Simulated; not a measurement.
```
atom    x (Å)    y (Å)    z (Å)
   N  -2.3154   2.8679   4.3399
   N  -1.8876   1.1805   2.1150
  Si  -1.2241   2.0095   3.3399
  Si  -1.7126   0.1531   0.7475
   H  -3.3219   2.8762   4.1945
   H  -2.0122   3.4211   5.1337
   H  -0.6046   0.5808  -0.1640
   H  -2.9842   0.1926  -0.0388
   H  -1.4596  -1.2732   1.1225
```

Geometry: B3LYP-D3(BJ)/def2-SVP.

Method: isolated molecule in a Gaussian basis; Kohn-Sham density functional theory, functional PBE0.

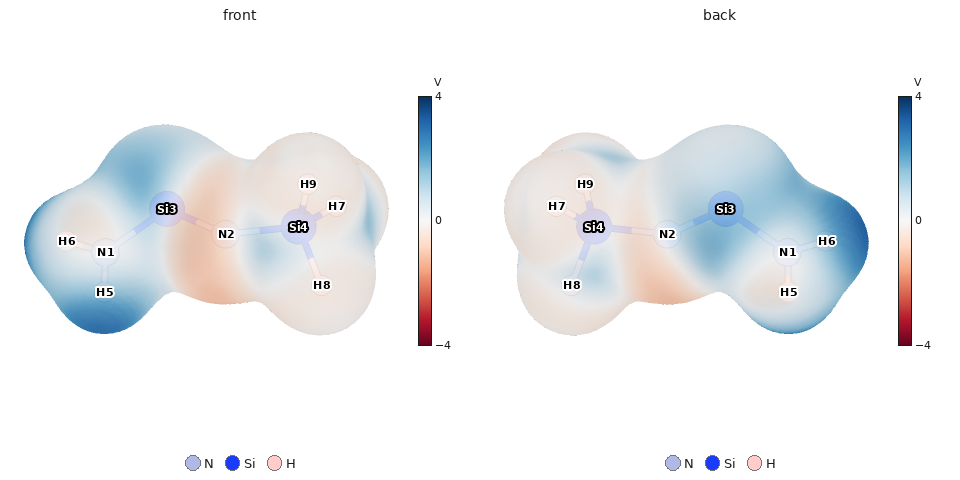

H$_{5}$N$_{2}$Si$_{2}$ (SMILES N/[Si]=N/[SiH3]) (doublet). The molecular electrostatic potential painted on the density surface at 0.004 e/bohr³, seen from the front and from behind; red is negative and blue positive.

Question: Which sites attract a positive test charge, and which a negative one?

Answer: A positive charge is drawn to the negative regions and a negative charge to the positive ones. The most negative region (about −1.1 V) lies over N2, the most positive (about +3.2 V) over H6. N2 is a likely acceptor of a hydrogen bond.

Question: How polar is the molecule by this calculation?

Answer: Its dipole moment is 3.48 D.

Time and hardware: the run behind this (9 atoms in its input) took 9.3 s on 2 threads of Arm Neoverse V1. Launch command: `dft run input.yaml --threads 2 --pin off --max-ram 4350MiB --events-out events.jsonl --progress --plain --runs-dir runs`. The host was shared with other jobs. The program was a development build.
